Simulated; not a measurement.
## Is Hf2Ti in the C11b ordering a stable metal?

The plan: relax Hf2Ti in the C11b ordering, check its phonons, and, if the lattice is stable, compute its Eliashberg function and ρ(T).

Program: an electronic-structure code. Level of theory: DFT PBE, scalar-relativistic, plane waves, PAW. Results are calculated unless marked as measured.

The structure was built from a prototype and need not be the compound's stable phase.

## (1) The structure

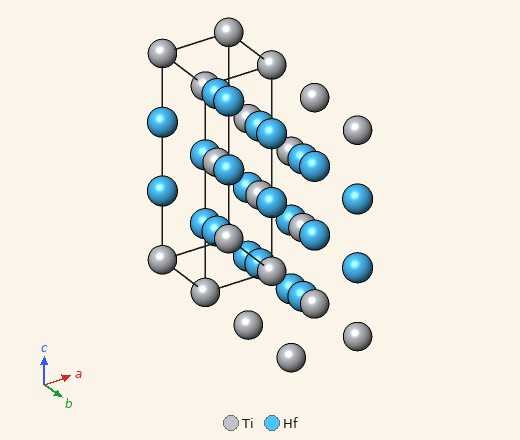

The starting structure, seen from a free direction (titanium light grey, hafnium blue). 1×3×1 cells are drawn. This picture shows the conventional cell, with its axes. Some periodic images of atoms are drawn too.

## (2) Rough relaxation

Large forces or a large pressure at the start call for a first relaxation with loose thresholds.

input.yaml

```yaml
crystal:
  lattice:
    - [3.46767, 0.0, 0.0]
    - [0.0, 3.46767, 0.0]
    - [1.73384, 1.73384, 5.20151]
  atoms:
    - { symbol: Ti, position: [0.0, 0.0, 0.0] }
    - { symbol: Hf, position: [0.66666667, 0.66666667, 0.66666667] }
    - { symbol: Hf, position: [0.33333333, 0.33333333, 0.33333333] }
kpoints:
  mp_grid: { grid: [6, 6, 6] }
hamiltonian:
  xc: pbe
scf:
  occupations: { method: gaussian, width: 0.1 }
output:
  forces: true
  stress: true
  eigenvalues: true
relax:
  adjacent_minimum: "off"
  f_tol: 0.05
  max_steps: 80
  cell: { stress_tol: 0.5 }
```

Command:

```console
$ dft run input.yaml --threads 4 --pin off --max-ram 8192MiB --backend cpu --events-out ev --progress --plain --runs-dir out
```

Numbers of over 12 decimals in the logs are rounded to 6 here.

What it wrote:

```text
The last accepted step is kept in <dir> (removed where the run ends without a failure and the disk answers)
Engine: dft, aarch64-unknown-linux-gnu
Pseudopotentials: kind: paw
Pseudopotential: Ti, paw, valence charge 12, recommended cutoff 420 eV (normal), Ti.paw
Pseudopotential: Hf, paw, valence charge 26, recommended cutoff 420 eV (normal), Hf.paw
Functional definition: PBE
  parameter kappa = 0.804
  parameter beta = 0.066725
  exchange = pbe_x(kappa = kappa, mu = beta*pi^2/3)
  correlation = pbe_c(beta = beta)
Crystal: 3 atoms, lattice volume = 62.547 Å³
Basis set: ecut = 420 eV, 1209 PW (Γ), exchange–correlation on 48×48×80 points (8 copies of the dense FFT grid, shifted against one another)
Bands: 39, of which v1, the nominal top of the filled ones, is band 32 counted from 1 (31 counted from 0)
Symmetry: 16 space group operations
Space group: I4/mmm (ITA 139), of the structure as read, at distance tolerance 4.0e-5 Å
k-points: 30 of 216
Non-local potential: Ti, projectors of the file, l = 0: 3, l = 1: 2, l = 2: 3, l = 3: 1
Non-local potential: Hf, projectors of the file, l = 0: 3, l = 1: 2, l = 2: 2, l = 3: 3
PAW form: soft (Blöchl's): semilocal exchange-correlation on the pseudo side does not see the compensation charge
PAW one-centre angular grid: Ti, 590 points (default); XC on 64 Gauss nodes
PAW one-centre angular grid: Hf, 590 points (default); XC on 64 Gauss nodes
Initial density: superposition of atomic densities (neutral atoms: chi_scale 0, normalization atom), corrected by the library's trained network
Initial wavefunctions: pseudopotential atomic-orbital guess
Functional: x = pbe(κ = 0.804, μ = 0.219515), c = pbe(β = 0.066725)
SCF iter   1: F=—  HF=-33941.885081 eV  |F-HF|=—  |Δ(HF+E_count)|=         —  Δρ=3.32e-3  dr2=8.27e-3  ethr=1.77e-3  ⟨swp⟩=3.6  Hψ=3502  notcnv=0
preconditioner: auto → Kerker (q_TF=auto, 2.739 Å⁻¹)  [metal: Δε(μ)=0.014 eV  Ē_g=17.369 eV  σ=0.100 eV  W_gap=0.08  n_scr=24 (ndim 8)  ℏωp=35.8 eV  f_vac=0.000  D(μ)=6.42/eV (n_scr^D=78)]
SCF iter   2: F=—  HF=-33941.884516 eV  |F-HF|=—  |Δ(HF+E_count)|=   5.65e-4  Δρ=1.81e-3  dr2=2.27e-3  ethr=1.29e-5  ⟨swp⟩=1.6  Hψ=1461  notcnv=0
SCF iter   3: F=—  HF=-33941.884254 eV  |F-HF|=—  |Δ(HF+E_count)|=   2.62e-4  Δρ=3.31e-4  dr2=5.32e-5  ethr=3.55e-6  ⟨swp⟩=2.5  Hψ=1907  notcnv=0
SCF iter   4: F=—  HF=-33941.884208 eV  |F-HF|=—  |Δ(HF+E_count)|=   4.58e-5  Δρ=1.95e-4  dr2=2.52e-5  ethr=8.32e-8  ⟨swp⟩=2.2  Hψ=2105  notcnv=0
SCF iter   5: F=—  HF=-33941.884199 eV  |F-HF|=—  |Δ(HF+E_count)|=   8.54e-6  Δρ=7.01e-5  dr2=3.45e-6  ethr=3.94e-8  ⟨swp⟩=2.0  Hψ=1680  notcnv=0
SCF iter   6: F=—  HF=-33941.884199 eV  |F-HF|=—  |Δ(HF+E_count)|=   4.06e-7  Δρ=1.20e-5  dr2=1.02e-7  ethr=5.38e-9  ⟨swp⟩=2.0  Hψ=1304  notcnv=0
SCF iter   7: F=-33941.884199 eV  HF=-33941.884199 eV  |F-HF|=4.10e-9  |Δ(HF+E_count)|=   2.00e-8  Δρ=3.20e-6  dr2=3.87e-9  ethr=1.56e-10  ⟨swp⟩=7.6  Hψ=5166  notcnv=0
SCF 1 converged in 7 iterations: F = -33941.884199 eV  dr2 = 3.87e-9
  greatest PAW one-centre occupation: 0.999 electrons in one spin orbital (limit 2), on the Ti atom at site 0 (counted from 0), in its partial waves of l = 0
relax step   1: F+E_penalty+E_count = -33941.88419899 eV  Δ(F+E_penalty+E_count) = +0.000e0 eV  max|allowed force component| = 8.466e-1 eV/Å  Δτ_max = 0.0000 Å  P = -1.127 GPa  Ω = 62.547 Å³  (7 SCF iters, dr2 threshold 1.00e-7 eV, accepted)
Crystal: 3 atoms, lattice volume = 60.943 Å³
Basis set: ecut = 420 eV, 1193 PW (Γ), exchange–correlation on 48×48×80 points (8 copies of the dense FFT grid, shifted against one another)
Initial density: handed on by an earlier stage of this run
Initial wavefunctions: those handed on with the density
SCF iter   1: F=—  HF=-33942.470890 eV  |F-HF|=—  |Δ(HF+E_count)|=         —  Δρ=6.56e-2  dr2=8.45e0  ethr=3.10e-3  ⟨swp⟩=7.0  Hψ=4144  notcnv=0
preconditioner: auto → Kerker (q_TF=auto, 2.751 Å⁻¹)  [metal: Δε(μ)=0.030 eV  Ē_g=17.374 eV  σ=0.100 eV  W_gap=0.17  n_scr=24 (ndim 8)  ℏωp=36.2 eV  f_vac=0.000  D(μ)=4.73/eV (n_scr^D=54)]
SCF iter   2: F=—  HF=-33942.004849 eV  |F-HF|=—  |Δ(HF+E_count)|=   4.66e-1  Δρ=2.69e-2  dr2=1.69e0  ethr=3.10e-3  ⟨swp⟩=2.1  Hψ=1565  notcnv=0  defer=43
SCF iter   3: F=—  HF=-33941.871952 eV  |F-HF|=—  |Δ(HF+E_count)|=   1.33e-1  Δρ=4.10e-3  dr2=2.38e-2  ethr=2.64e-3  ⟨swp⟩=2.0  Hψ=1343  notcnv=0  defer=43
SCF iter   4: F=—  HF=-33941.870073 eV  |F-HF|=—  |Δ(HF+E_count)|=   1.88e-3  Δρ=2.17e-3  dr2=2.21e-3  ethr=3.72e-5  ⟨swp⟩=2.1  Hψ=2063  notcnv=0  defer=40
SCF iter   5: F=—  HF=-33941.867926 eV  |F-HF|=—  |Δ(HF+E_count)|=   2.15e-3  Δρ=8.95e-4  dr2=5.16e-4  ethr=3.45e-6  ⟨swp⟩=2.0  Hψ=2005  notcnv=0  defer=40
SCF iter   6: F=—  HF=-33941.867813 eV  |F-HF|=—  |Δ(HF+E_count)|=   1.14e-4  Δρ=2.79e-4  dr2=5.69e-5  ethr=8.06e-7  ⟨swp⟩=3.0  Hψ=1922  notcnv=0  defer=40
SCF iter   7: F=—  HF=-33941.867775 eV  |F-HF|=—  |Δ(HF+E_count)|=   3.74e-5  Δρ=9.28e-5  dr2=6.77e-6  ethr=8.90e-8  ⟨swp⟩=2.1  Hψ=1754  notcnv=0  defer=40
SCF iter   8: F=-33941.867774 eV  HF=-33941.867774 eV  |F-HF|=1.08e-7  |Δ(HF+E_count)|=   1.23e-6  Δρ=1.58e-5  dr2=1.61e-7  ethr=4.69e-10  ⟨swp⟩=8.6  Hψ=5844  notcnv=0
the search or the solves at the SCF's close seem to have found levels that the self-consistency loop had missed (the run counts 1). By its estimate they hold under 1e-12 electrons; where the run keeps them, the occupations were computed again with them
SCF 2 converged in 8 iterations: F = -33941.867774 eV  dr2 = 1.61e-7
relax step   2: F+E_penalty+E_count = -33941.86777390 eV  Δ(F+E_penalty+E_count) = +1.643e-2 eV  max|allowed force component| = 1.039e0 eV/Å  Δτ_max = 0.1908 Å  P = +2.694 GPa  Ω = 60.943 Å³  energy of the carried Pulay correction = +2.917e-4 eV  (8 SCF iters, dr2 threshold 3.00e-7 eV, rejected (line search))
Crystal: 3 atoms, lattice volume = 62.231 Å³
iter 1 solved again at ethr=2.28e-3 eV; its pass at ethr=3.10e-3 eV (dr2=1.46e0 eV) is discarded
SCF iter   1: F=—  HF=-33942.116191 eV  |F-HF|=—  |Δ(HF+E_count)|=         —  Δρ=2.59e-2  dr2=1.49e0  ethr=2.28e-3  ⟨swp⟩=1.0  Hψ=5639  notcnv=0
preconditioner: auto → Kerker (q_TF=auto, 2.741 Å⁻¹)  [metal: Δε(μ)=0.006 eV  Ē_g=17.645 eV  σ=0.100 eV  W_gap=0.04  n_scr=24 (ndim 8)  ℏωp=35.8 eV  f_vac=0.000  D(μ)=5.80/eV (n_scr^D=78)]
SCF iter   2: F=—  HF=-33942.014940 eV  |F-HF|=—  |Δ(HF+E_count)|=   1.01e-1  Δρ=1.34e-2  dr2=4.52e-1  ethr=2.28e-3  ⟨swp⟩=2.0  Hψ=1362  notcnv=0
SCF iter   3: F=—  HF=-33941.970330 eV  |F-HF|=—  |Δ(HF+E_count)|=   4.46e-2  Δρ=2.30e-3  dr2=3.68e-3  ethr=7.06e-4  ⟨swp⟩=2.1  Hψ=1460  notcnv=0
SCF iter   4: F=—  HF=-33941.969752 eV  |F-HF|=—  |Δ(HF+E_count)|=   5.78e-4  Δρ=1.42e-3  dr2=1.33e-3  ethr=5.76e-6  ⟨swp⟩=2.0  Hψ=2215  notcnv=0
SCF iter   5: F=—  HF=-33941.968842 eV  |F-HF|=—  |Δ(HF+E_count)|=   9.11e-4  Δρ=5.42e-4  dr2=2.66e-4  ethr=2.08e-6  ⟨swp⟩=2.0  Hψ=1725  notcnv=0
SCF iter   6: F=—  HF=-33941.968702 eV  |F-HF|=—  |Δ(HF+E_count)|=   1.40e-4  Δρ=1.13e-4  dr2=1.26e-5  ethr=4.15e-7  ⟨swp⟩=2.0  Hψ=2068  notcnv=0
SCF iter   7: F=—  HF=-33941.968661 eV  |F-HF|=—  |Δ(HF+E_count)|=   4.08e-5  Δρ=3.40e-5  dr2=6.92e-7  ethr=1.98e-8  ⟨swp⟩=2.0  Hψ=2108  notcnv=0
SCF iter   8: F=—  HF=-33941.968663 eV  |F-HF|=—  |Δ(HF+E_count)|=   2.05e-6  Δρ=7.42e-6  dr2=2.24e-8  ethr=1.08e-9  ⟨swp⟩=2.1  Hψ=1837  notcnv=0
SCF iter   9: F=—  HF=-33941.968663 eV  |F-HF|=—  |Δ(HF+E_count)|=   2.33e-8  Δρ=2.37e-6  dr2=3.48e-9  ethr=4.69e-12  ⟨swp⟩=6.0  Hψ=4708  notcnv=0
SCF iter  10: F=-33941.968663 eV  HF=-33941.968663 eV  |F-HF|=1.16e-10  |Δ(HF+E_count)|=   4.12e-9  Δρ=6.57e-7  dr2=1.88e-10  ethr=4.69e-12  ⟨swp⟩=4.8  Hψ=4272  notcnv=0
the search or the solves at the SCF's close seem to have found levels that the self-consistency loop had missed (the run counts 1). By its estimate they hold under 1e-12 electrons; where the run keeps them, the occupations were computed again with them
SCF 3 converged in 10 iterations: F = -33941.968663 eV  dr2 = 1.88e-10
relax step   3: F+E_penalty+E_count = -33941.96866289 eV  Δ(F+E_penalty+E_count) = -8.446e-2 eV  max|allowed force component| = 7.519e-2 eV/Å  Δτ_max = 0.0879 Å  P = -0.882 GPa  Ω = 62.231 Å³  energy of the carried Pulay correction = +5.687e-5 eV  (10 SCF iters, accepted)
[...]
relax step   4: F+E_penalty+E_count = -33941.97094442 eV  Δ(F+E_penalty+E_count) = -2.282e-3 eV  max|allowed force component| = 1.605e-2 eV/Å  Δτ_max = 0.0093 Å  P = +0.299 GPa  Ω = 61.530 Å³  energy of the carried Pulay correction = +1.842e-4 eV  (6 SCF iters, dr2 threshold 3.00e-7 eV, accepted)
Initial wavefunctions: pseudopotential atomic-orbital guess (no wavefunctions were taken with the density)
iter 1 solved again at ethr=1.08e-9 eV; its pass at ethr=3.10e-3 eV (dr2=6.89e-7 eV) is discarded
SCF iter   1: F=—  HF=-33941.970766 eV  |F-HF|=—  |Δ(HF+E_count)|=         —  Δρ=2.38e-5  dr2=1.73e-7  ethr=1.08e-9  ⟨swp⟩=4.1  Hψ=7577  notcnv=0
preconditioner: auto → Kerker (q_TF=auto, 2.746 Å⁻¹)  [metal: Δε(μ)=0.025 eV  Ē_g=17.497 eV  σ=0.100 eV  W_gap=0.14  n_scr=24 (ndim 8)  ℏωp=36.1 eV  f_vac=0.000  D(μ)=5.81/eV (n_scr^D=78)]
SCF iter   2: F=—  HF=-33941.970739 eV  |F-HF|=—  |Δ(HF+E_count)|=   2.71e-5  Δρ=1.81e-5  dr2=1.64e-7  ethr=2.71e-10  ⟨swp⟩=2.9  Hψ=2322  notcnv=0
SCF iter   3: F=—  HF=-33941.970739 eV  |F-HF|=—  |Δ(HF+E_count)|=   2.07e-8  Δρ=1.07e-5  dr2=5.93e-8  ethr=2.56e-10  ⟨swp⟩=2.0  Hψ=1606  notcnv=0
SCF iter   4: F=—  HF=-33941.970739 eV  |F-HF|=—  |Δ(HF+E_count)|=   2.76e-9  Δρ=2.18e-6  dr2=3.66e-9  ethr=9.27e-11  ⟨swp⟩=2.0  Hψ=1322  notcnv=0
iter 5 did not close the SCF: its close was put off for the readings that it lacked (scf_convergence_deferred on its scf_iter line)
SCF iter   5: F=-33941.970739 eV  HF=-33941.970739 eV  |F-HF|=1.24e-10  |Δ(HF+E_count)|=  4.00e-10  Δρ=5.86e-7  dr2=2.27e-10  ethr=5.72e-12  ⟨swp⟩=2.0  Hψ=2115  notcnv=0
SCF iter   6: F=-33941.970739 eV  HF=-33941.970739 eV  |F-HF|=7.28e-12  |Δ(HF+E_count)|=  6.55e-11  Δρ=1.21e-7  dr2=9.41e-12  ethr=1.00e-12  ⟨swp⟩=2.3  Hψ=3944  notcnv=0
SCF 5 converged in 6 iterations: F = -33941.970739 eV  dr2 = 9.41e-12
relax step   5: F+E_penalty+E_count = -33941.97073851 eV  Δ(F+E_penalty+E_count) = +2.059e-4 eV  max|allowed force component| = 1.641e-2 eV/Å  Δτ_max = 0.0000 Å  P = +0.301 GPa  Ω = 61.530 Å³  stress off target by 4.70e-1 GPa  SCF on the basis re-selected at this cell (its energy is not comparable with the rows above)  (6 SCF iters)
basis re-selected at this cell: Δ(F+E_penalty+E_count) = +2.059e-4 eV, ΔP = +0.002 GPa vs the last step (what re-selecting the basis moved, of the pressure what is left beyond the Pulay correction that the steps carried, after the strain that the cell walked since its last selection, with what the two solves' SCF thresholds leave and, on support functions, any second-order correction that the steps lacked; it is no m [...]
SCF converged after 6 iterations
Free energy (F): -33941.970739 eV
Harris-Foulkes:  -33941.970739 eV  (|F-HF|=7.28e-12)
Internal energy: -33941.941705 eV  (E = F + TS)
E sigma→0 (E₀):  -33941.956222 eV
Entropy (-TS):   -0.029034 eV (-9.678 meV/atom)
Fermi energy:    17.962878 eV
--- Per-component energies (eV) ---
  E_band       = -106.688772
  E_kinetic    = 1122.948326
  E_local      = -11376.566135  (includes V_loc(G=0)·N_el)
  E_nonlocal   = -2480.122194
  E_hartree    = 5304.799245
  E_xc         = -698.039600
  E_vxc        = -654.834663  (∫ρ·V_xc dr)
  E_paw        = -14903.574613  (= ΣΔE_a)
  E_vpaw       = 2672.287273  (= ΣTr[D̂ρ^β])
  E_aug_tail   = 0.000130  (compensation charges beyond the density's cutoff)
  E_ewald      = -10911.386862
  E_smearing   = -0.029034  (= −TS)
  E_closure    = 0.000000  (closes the sum)
  Σ components = -33941.970739   (vs F -33941.970739, Δ=0.00e0)
--- Forces (eV/Å), atoms counted from 1 ---
  atom   1  Ti     0.00000000    -0.00000000     0.00000000
  atom   2  Hf    -0.00000001    -0.00000001    -0.01641265
  atom   3  Hf     0.00000001     0.00000001     0.01641265
  max |Σ_I F_I| component: 6.94e-18 eV/Å
--- Stress (GPa, compression-positive) ---
        0.469548      -0.000000      -0.000000
       -0.000000       0.469548      -0.000000
       -0.000000      -0.000000      -0.035265
  P = ⅓ Tr σ = 0.3013 GPa (3.013 kbar)
--- Band table (eV; the first three rows and the last of 30) ---
  k-point 0: bands = [... 28 lower, 16.4005, 16.5568, 16.7018, 19.0115, 19.1588, 19.1588, 20.4693, 20.4693, ... 3 higher]
  k-point 1: bands = [... 28 lower, 16.0001, 16.1353, 17.4699, 19.0783, 19.1238, 19.1238, 19.8594, 19.8594, ... 3 higher]
  k-point 2: bands = [... 28 lower, 15.6163, 15.7183, 18.4674, 19.0560, 19.0560, 19.2372, 19.4081, 19.4081, ... 3 higher]
  k-point 29: bands = [... 28 lower, 16.8458, 17.1415, 17.2755, 17.6591, 17.7152, 18.3284, 18.8274, 20.6304, ... 3 higher]
--- Relaxed structure (4 steps of the walk, 3 accepted, 1 SCFs on fresh bases) ---
  F+E_penalty+E_count = -33941.97073851 eV   max|allowed force component| = 1.641e-2 eV/Å   (the final SCF, on the basis selected at the relaxed cell)
  cell:  # Å, volume = 61.5296 Å³
    - [3.459696, -3.9960323145491257e-13, -1.6628327358593107e-6]
    - [-3.996032314547614e-13, 3.459696, -1.6628327358589975e-6]
    - [1.729851, 1.729851, 5.140529]
  atoms:
    - { symbol: Ti, position: [-4.4467121390058175e-19, -4.446711343869974e-19, 8.893435308728143e-19] }
    - { symbol: Hf, position: [0.657322, 0.657322, 0.685355] }
    - { symbol: Hf, position: [0.342678, 0.342678, 0.314645] }
```

Run time: 5.8 s. Hardware: 4 threads of Arm Neoverse V2, shared host; peak memory 0.41 GiB; 21 s of CPU time.

Step by step:

```csv
step,energy less that of the first step (eV),largest force component (eV/Å),pressure (GPa),volume (Å³)
1,0.0000,0.8466,-1.13,62.55
2,0.0164,1.0393,2.69,60.94
3,-0.0845,0.0752,-0.88,62.23
4,-0.0867,0.0161,0.30,61.53
5*,-0.0865,0.0164,0.30,61.53
```

Relaxation steps marked * repeat the geometry before them on a plane-wave basis chosen anew for their cell, so energy and pressure can jump there. Relaxation step 2 was tried and not accepted.

The run keeps the 16 symmetry operations that it works with, so distortions that break them were not tested.

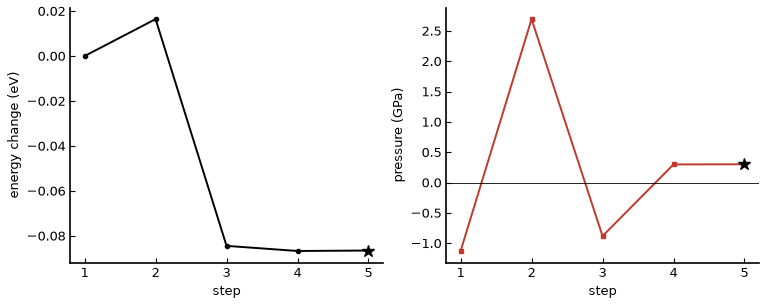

Energy and pressure along the relaxation. Stars mark steps on a basis chosen anew.

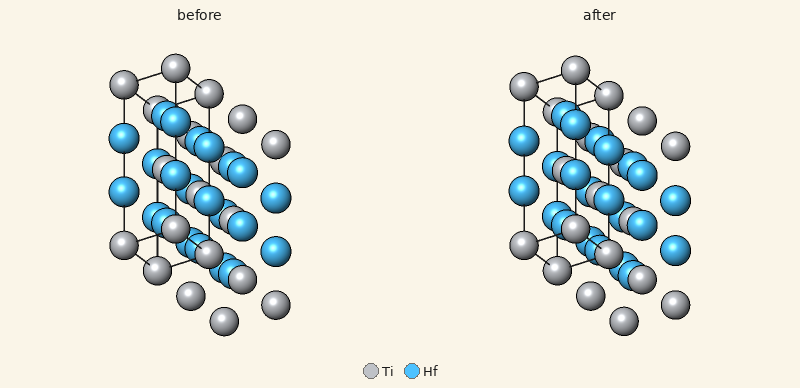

Before and after, at one scale.

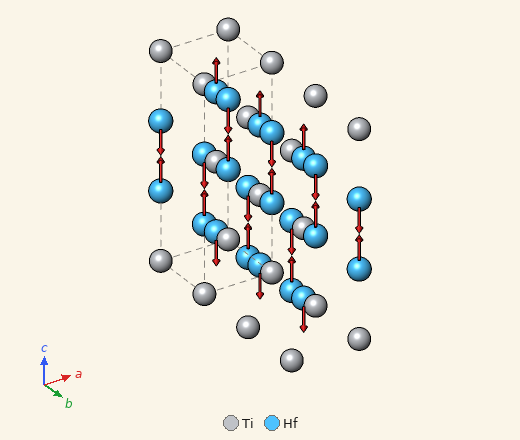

Displacements in the relaxation, exaggerated, measured against the changing cell; the longest in the cell stands for 0.10 Å. 1×3×1 conventional cells are drawn. Some periodic images of atoms are drawn too.

```csv
"conventional cell, symmetrised",before,after,change
a (Å),3.468,3.460,-0.2 %
b (Å),3.468,3.460,-0.2 %
c (Å),10.403,10.281,-1.2 %
volume (Å³/atom),20.85,20.51,-1.6 %
```

The atoms that moved most (Å, as changes of fractional coordinates times the final cell):

```csv
atom,dx,dy,dz,length
Hf3,0.000,0.000,-0.096,0.096
Hf2,0.000,0.000,0.096,0.096
```

Final coordinates:

```xyz
3
Lattice="3.4597 0.0000 0.0000 0.0000 3.4597 0.0000 1.7299 1.7299 5.1405" Properties=species:S:1:pos:R:3 pbc="T T T"
Ti    0.0000    0.0000    0.0000
Hf    3.4597    3.4597    3.5231
Hf    1.7298    1.7298    1.6174
```

Numbers from this step:

```yaml
pressure: 0.3013 GPa
volume_per_atom: 20.51 Å³
metallic_on_mesh: yes
gap_on_the_k_mesh: 0 eV
```

The largest force is now 0.016 eV/Å and the largest stress component 0.47 GPa.

## (3) Relaxing cell and atoms

Lattice constant and positions set the bands and the force constants, so the cell is relaxed first.

input.yaml, the sections that differ from step 2:

```yaml
crystal:
  lattice:
    - [3.4596964415, 0.0, -1.6628e-06]
    - [0.0, 3.4596964415, -1.6628e-06]
    - [1.7298506915, 1.7298506915, 5.1405285457]
  atoms:
    - { symbol: Ti, position: [0.0, 0.0, 0.0] }
    - { symbol: Hf, position: [0.6573224319, 0.6573224319, 0.6853551361] }
    - { symbol: Hf, position: [0.3426775681, 0.3426775681, 0.3146448639] }
kpoints:
  mp_grid: { grid: [10, 10, 10] }
relax:
  adjacent_minimum: "off"
  f_tol: 0.005
  max_steps: 80
  cell: { stress_tol: 0.05 }
# hamiltonian, scf, output: as in step 2
```

What it wrote:

```text
[the first part of the log is left out]
  E_vxc        = -654.801716  (∫ρ·V_xc dr)
  E_paw        = -14903.587194  (= ΣΔE_a)
  E_vpaw       = 2672.134348  (= ΣTr[D̂ρ^β])
  E_aug_tail   = 0.000136  (compensation charges beyond the density's cutoff)
  E_ewald      = -10880.014586
  E_smearing   = -0.027488  (= −TS)
  E_closure    = 0.000000  (closes the sum)
  Σ components = -33942.007239   (vs F -33942.007239, Δ=0.00e0)
--- Forces (eV/Å), atoms counted from 1 ---
  atom   1  Ti     0.00000000     0.00000000     0.00000000
[...]
P = ⅓ Tr σ = -0.0059 GPa (-0.059 kbar)
--- Band table (eV; the first three rows and the last of 102) ---
[...]
--- Relaxed structure (11 steps of the walk, 9 accepted, 1 SCFs on fresh bases) ---
[...]
cell:  # Å, volume = 61.8668 Å³
    - [3.603311, -4.1619807968702844e-13, -1.731861863663296e-6]
    - [-4.1619807968454927e-13, 3.603311, -1.731861863658138e-6]
    - [1.801658, 1.801658, 4.764900]
  atoms:
    - { symbol: Ti, position: [0, 0, 0] }
    - { symbol: Hf, position: [0.658961, 0.658961, 0.682079] }
    - { symbol: Hf, position: [0.341039, 0.341039, 0.317921] }
```

It took 39 s on 4 threads; peak memory 0.53 GiB; 2.5 min of CPU time.

The steps of the relaxation:

```csv
step,energy less that of the first step (eV),largest force component (eV/Å),pressure (GPa),volume (Å³)
1,0.0000,0.0171,0.39,61.53
2,0.0002,0.0132,-0.47,62.05
3,-0.0003,0.0000,0.03,61.75
4,-0.0005,0.0092,-0.03,61.79
5,-0.0006,0.0061,-0.06,61.81
6,-0.0022,0.0158,-0.14,61.89
7,-0.0092,0.0429,-0.09,61.95
8,-0.0249,0.1648,0.07,61.88
9,-0.0187,0.0897,0.62,61.51
10,-0.0302,0.0332,0.15,61.78
11,-0.0304,0.0013,-0.01,61.87
12,-0.0305,0.0012,-0.01,61.87
```

The log counts 1 steps on a newly chosen plane-wave basis, not all of them marked here; energy and pressure can jump at such steps. Relaxation steps 2, 9 were tried and not accepted.

```csv
"conventional cell, symmetrised",before,after,change
a (Å),3.460,3.603,+4.2 %
b (Å),3.460,3.603,+4.2 %
c (Å),10.281,9.530,-7.3 %
volume (Å³/atom),20.51,20.62,+0.5 %
```

The atoms that moved most (Å, as changes of fractional coordinates times the final cell):

```csv
atom,dx,dy,dz,length
Hf3,0.000,0.000,0.016,0.016
Hf2,0.000,0.000,-0.016,0.016
```

Final coordinates:

```xyz
3
Lattice="3.6033 0.0000 0.0000 0.0000 3.6033 0.0000 1.8017 1.8017 4.7649" Properties=species:S:1:pos:R:3 pbc="T T T"
Ti    0.0000    0.0000    0.0000
Hf    3.6033    3.6033    3.2500
Hf    1.8017    1.8017    1.5149
```

This step gave:

- pressure: -0.005867 GPa
- volume per atom: 20.62 Å³

The largest force is now 0.0012 eV/Å and the largest stress component 0.013 GPa.

(Part 1 of 2 ends here.)

[Logs are printed without paths, hosts, clocks, repeated set-up lines and the standing remarks that a program may print on its own settings, such as how far it seeks lower states.]

[Hosts, paths, dates, database ids (printed as entryN), source tags and the programs' standing remarks are cut or masked in the printed files.]
